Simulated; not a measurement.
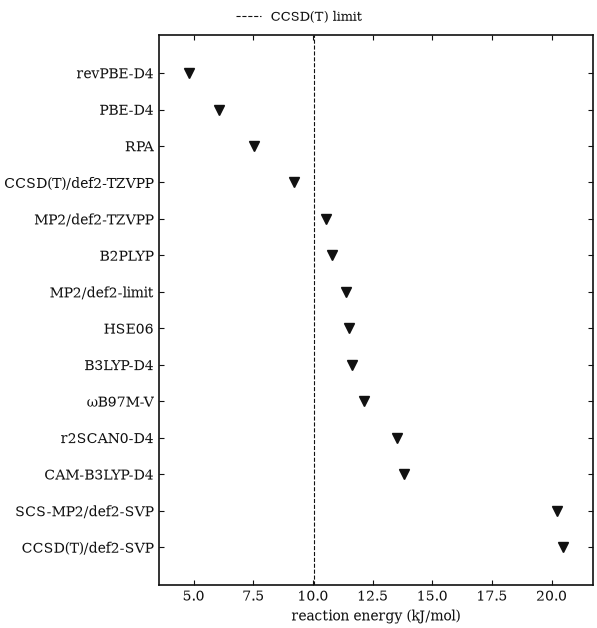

Electronic reaction energy of CH₃ClMgO (C[O][Mg][Cl]) + InClF₂ ([F][In]([F])[Cl]) → MgCl₂ ([Cl][Mg][Cl]) + CH₃F₂InO (C[O][In]([F])[F]) (SMILES in brackets) at several levels (functionals in def2-TZVPP unless a basis is named), isolated molecules at PBE0-D4 triple-zeta geometries, minima by their frequencies, no zero-point or thermal terms. The line is frozen-core CCSD(T) at the basis limit (MP2 extrapolated from triple and quadruple zeta, plus CCSD(T) less MP2 in a smaller set). RPA and B2PLYP hold a correlation term that converges slowly with the basis, so part of the distance to the limit is basis error. No dispersion term is added to B2PLYP and HSE06. The distance of CCSD(T)/def2-TZVPP, MP2/def2-TZVPP, SCS-MP2/def2-SVP and CCSD(T)/def2-SVP to the limit includes basis error. Core potentials past Kr.

### Which level comes closest to the line (CCSD(T) limit), and which misses most?

Closest MP2/def2-TZVPP (10.6 kJ/mol), against 10.0 kJ/mol; farthest CCSD(T)/def2-SVP (20.5 kJ/mol).

### Give the values.

```csv
level,kJ/mol,less CCSD(T) limit
revPBE-D4,4.8,−5.2
PBE-D4,6.1,−4.0
RPA,7.5,−2.5
CCSD(T)/def2-TZVPP,9.2,−0.8
MP2/def2-TZVPP,10.6,0.5
B2PLYP,10.8,0.8
MP2/def2-limit,11.4,1.3
HSE06,11.5,1.5
B3LYP-D4,11.6,1.6
ωB97M-V,12.1,2.1
r2SCAN0-D4,13.5,3.5
CAM-B3LYP-D4,13.8,3.8
SCS-MP2/def2-SVP,20.2,10.2
CCSD(T)/def2-SVP,20.5,10.5
CCSD(T) limit,10.0,0.0
```

Caveats: outer-core shells are correlated without core-valence functions, which makes the correlated values less sure; spin-orbit coupling is left out, and with In it can shift these values; one conformer of each flexible molecule.
